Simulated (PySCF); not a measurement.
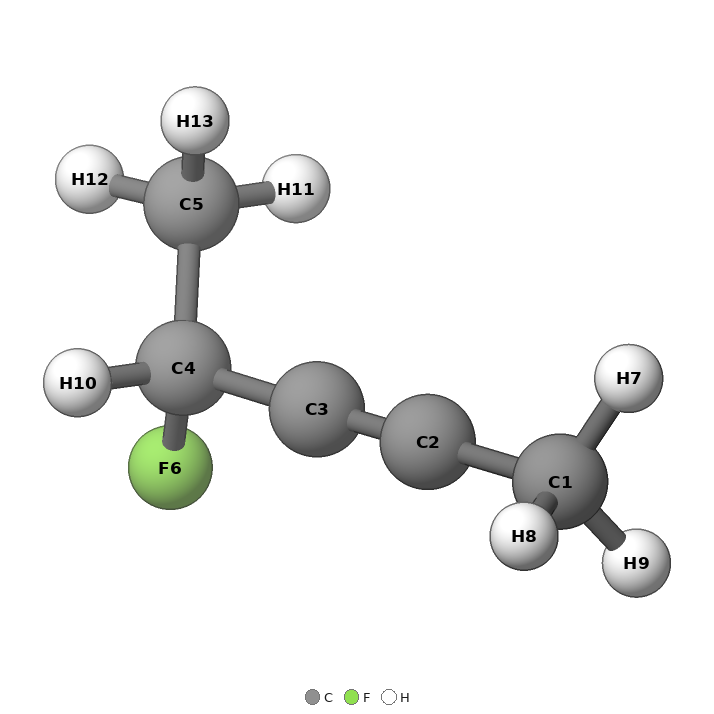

The atoms are numbered. The geometry was computed by an optimisation with PBE0-D3(BJ)/def2-SVP. No frequency run is at hand to confirm it as a minimum.

Estimate the angles C2–C1–H7, C2–C1–H8, C2–C1–H9, C1–C2–C3, C2–C3–C4, C3–C4–C5, C3–C4–F6, C3–C4–H10, C5–C4–F6, C5–C4–H10, F6–C4–H10, C4–C5–H11, C4–C5–H12, C4–C5–H13.

```csv
angle,degrees
C2–C1–H7,111.2
C2–C1–H8,111.3
C2–C1–H9,110.7
C1–C2–C3,179.8
C2–C3–C4,179.2
C3–C4–C5,112.7
C3–C4–F6,110.1
C3–C4–H10,108.6
C5–C4–F6,108.7
C5–C4–H10,109.8
F6–C4–H10,106.7
C4–C5–H11,110.0
C4–C5–H12,109.7
C4–C5–H13,110.5
```

Timing: the PBE0-D3(BJ)/def2-SVP geometry optimisation behind this (13 atoms in its input) needed 44 s of wall time on one thread of Arm Neoverse V1, with a peak memory of 0.52 GiB. The host was shared, so the time is rough.
